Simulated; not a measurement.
**CH₄F₂OSi: geometry relaxation**

CH₄F₂OSi, SMILES OC(F)(F)[SiH3], set up with RKS BHLYP-D4/6-31G*.

It belongs to a series of runs on one base structure; here: end point A relaxed.

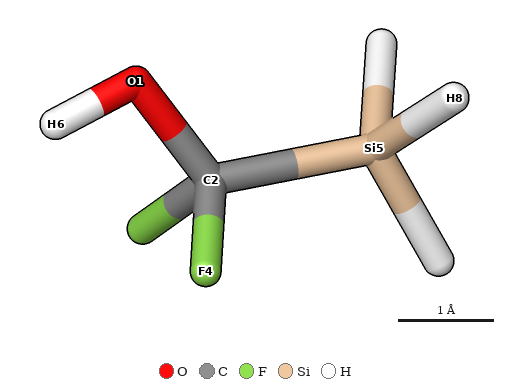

**Figure 1.** The input geometry (stick view, seen at a tilt; atoms are numbered from 1 in the order of the input).

**Input file**
```yaml
crystal:
  periodic: [false, false, false]
  atoms:
    - { symbol: O, position_ang: [0.4555, 1.6641, -0.1255] }
    - { symbol: C, position_ang: [0.1856, 0.3568, -0.5094] }
    - { symbol: F, position_ang: [1.3283, -0.046, -1.0809] }
    - { symbol: F, position_ang: [-0.6263, 0.4249, -1.5399] }
    - { symbol: Si, position_ang: [-0.3706, -0.8714, 0.7377] }
    - { symbol: H, position_ang: [0.6873, 2.1229, -0.979] }
    - { symbol: H, position_ang: [-0.5231, -2.2313, 0.1908] }
    - { symbol: H, position_ang: [-1.6451, -0.4782, 1.3611] }
    - { symbol: H, position_ang: [0.5968, -0.9882, 1.9281] }
basis:
  gaussian: { orbitals: "6-31G*" }
hamiltonian:
  xc: bhlyp
  dispersion: d4
relax:
  f_tol: 0.015
  max_steps: 40
```

Run as:
```bash
dft run input.yaml --threads 1 --pin off --max-ram 2048MiB --backend cpu --events-out ev --progress --plain --runs-dir out
```

**Output**
```
Error: YAML parse error: error: line 16 column 7: hamiltonian.xc: unknown variant `bhlyp`, expected one of `lda`, `lda-pw`, `pw92`, `pbe`, `pbesol`, `rpbe`, `revpbe`, `blyp`, `pbe0`, `revpbe0`, `b3lyp`, `b3lyp5`, `hse06`, `wpbeh`, `hiss`, `lc_wpbe`, `cam_b3lyp`, `hf`, `r2scan`, `r2scanh`, `r2scan0`, `r2scan50`
  --> <input>:16:7
   |
14 |   gaussian: { orbitals: "6-31G*" }
15 | hamiltonian:
16 |   xc: bhlyp
   |       ^ hamiltonian.xc: unknown variant `bhlyp`, expected one of `lda`, `lda-pw`, `pw92`, `pbe`, `pbesol`, `rpbe`, `revpbe`, `blyp`, `pbe0`, `revpbe0`, `b3lyp`, `b3lyp5`, `hse06`, `wpbeh`, `hiss`, `lc_wpbe`, `cam_b3lyp`, `hf`, `r2scan`, `r2scanh`, `r2scan0`, `r2scan50`
17 |   dispersion: d4
18 | relax:
   |
```

**Outcome**

- outcome: refused by the program
- hardware: 1 CPU thread, shared host

The program refused the input: “YAML parse error: error: line 16 column 7: hamiltonian.xc: unknown variant `bhlyp`, expected one of `lda`, `lda-pw`, `pw92`, `pbe`, `pbesol`, `rpbe`, `revpbe`, `blyp`, `pbe0`, `revpbe0`, `b3lyp`, `b3lyp5`, `hse06`, `wpbeh`, `hiss`, `lc_wpbe`, `cam_b3lyp`, `hf`, `r2scan`, `r2scanh`, `r2scan0`, `r2scan50` --> …”

Cost: the BHLYP-D4/6-31G* relaxation behind this (9 atoms in its input) lasted 0.01 s of wall time on one thread (processor not recorded). The program was a development build.
